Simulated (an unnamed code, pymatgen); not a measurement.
## Ca2La: calculated diffraction lines

Space group P-3m1 (no. 164), a = 6.1427 Å, c = 3.6707 Å.

| site | atom | x | y | z |
| --- | --- | --- | --- | --- |
| 1a | La | 0 | 0 | 0 |
| 2d | Ca | 2/3 | 1/3 | 0.6120 |

A made-up structure: cell and coordinates come from a PBE relaxation of a made-up starting structure.

Give the powder pattern for neutrons of λ = 1.5402 Å, 2θ from 5° to 80° (the 25 strongest lines; no thermal factor).

```tsv
2θ (°)	d (Å)	I	hkl
16.647	5.3197	11.3	100
24.221	3.6707	0.2	001
29.042	3.0713	95.9	110
29.534	3.0213	100.0	011
33.659	2.6599	2.9	200
38.165	2.3556	0.4	111
41.899	2.1538	52.6	201
45.040	2.0107	3.5	210
49.617	1.8354	3.7	002
51.480	1.7732	34.3	300
51.787	1.7634	73.2	121
52.701	1.7350	25.6	102
57.673	1.5967	0.2	301
58.523	1.5755	17.2	112
60.195	1.5357	26.8	220
61.299	1.5106	20.2	022
62.926	1.4754	2.0	310
65.857	1.4167	0.2	221
68.463	1.3690	48.0	311
69.237	1.3555	34.0	212
70.768	1.3299	0.9	400
74.296	1.2753	12.3	302
76.033	1.2504	21.0	041
78.010	1.2236	3.5	003
78.249	1.2204	1.5	320
```

The strongest lines are 011 at 29.53°, 110 at 29.04° and 121 at 51.79°. These are simulated lines (pymatgen; kinematic powder neutron diffraction, constant wavelength, bound coherent scattering lengths of natural elements, Lorentz factor 1/(sin² θ cos θ), nuclear scattering alone). In this Laue class inequivalent planes fall at the same angle; a line is named by one strong member, which may differ between radiations.

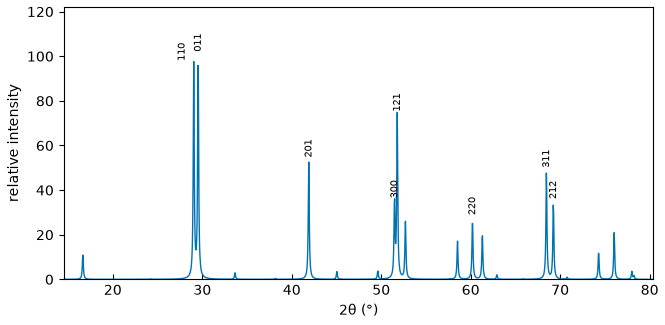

The lines, drawn with a common width; the strongest carry their indices.

Run times and hardware (Ca2La), all on 4 threads of Arm Neoverse V1, shared host:

| program | run | level | atoms | k-mesh | cutoff | wall time |
| --- | --- | --- | --- | --- | --- | --- |
| pymatgen | neutron powder pattern | – | – | – | – | 1.8 s |
| unnamed code | cell relaxation | PBE | 3 | 6×6×7 | 420 eV | 10 s |

[Logs are printed without paths, hosts, clocks, repeated set-up lines and the standing remarks that a program may print on its own settings, such as how far it seeks lower states.]

[A formula made up here can match a known compound.]
